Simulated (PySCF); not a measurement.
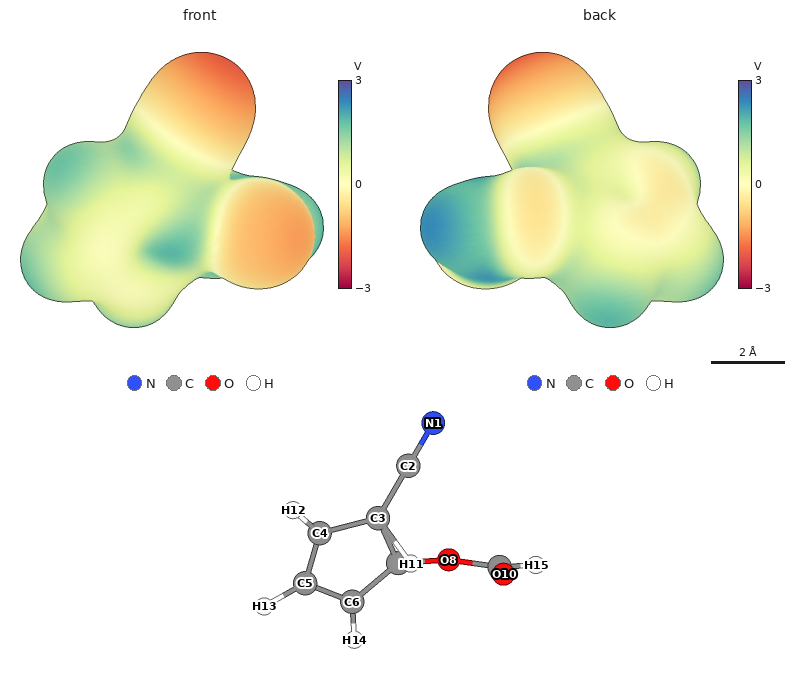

*C₇H₅NO₂. The electrostatic potential painted on the density surface at 0.004 e/bohr³, seen from the front and from behind; red is negative and blue positive. The bare structure is drawn below in the same view.*

Geometry: B3LYP-D3(BJ)/def2-SVP.

Method: PBE0/pcSseg-1, SCF density, gas phase, non-relativistic in PySCF.

Input

```
{"job": {"kind": "nmr", "xc": "PBE0", "basis": "pcSseg-1", "pop": false}, "charge": 0, "multiplicity": 1}
N     -0.131491     3.215417    -0.383424
C     -0.363263     2.093465    -0.196429
C     -0.639486     0.712302     0.016743
C     -1.882335     0.088585     0.324432
C     -1.733830    -1.290572     0.168959
C     -0.424250    -1.602018    -0.245984
C      0.287967    -0.400265    -0.352488
O      1.530154    -0.230240    -0.927742
C      2.520775     0.275859    -0.149222
O      2.380373     0.623416     0.986842
H      0.264759     0.193688     0.845605
H     -2.761524     0.621582     0.679740
H     -2.501833    -2.028597     0.400214
H     -0.002964    -2.587904    -0.430921
H      3.456950     0.315284    -0.736324
```

Launched as:

```sh
OMP_NUM_THREADS=1 python ens_run.py task.json out
```

Which sites attract a positive test charge, and which a negative one?

Answer. A positive charge is drawn to the negative regions and a negative charge to the positive ones. The most negative region (about −1.9 V) lies over N1, the most positive (about +2.3 V) over H15. N1 is a likely acceptor of a hydrogen bond.

What dipole moment does the calculation give?

Answer. Its dipole moment is 4.15 D.

The PBE0/pcSseg-1 NMR shielding run behind this (15 atoms in its input) took 63 s on one thread of Arm Neoverse N1, with a peak memory of 0.88 GiB. The host was shared with other jobs.
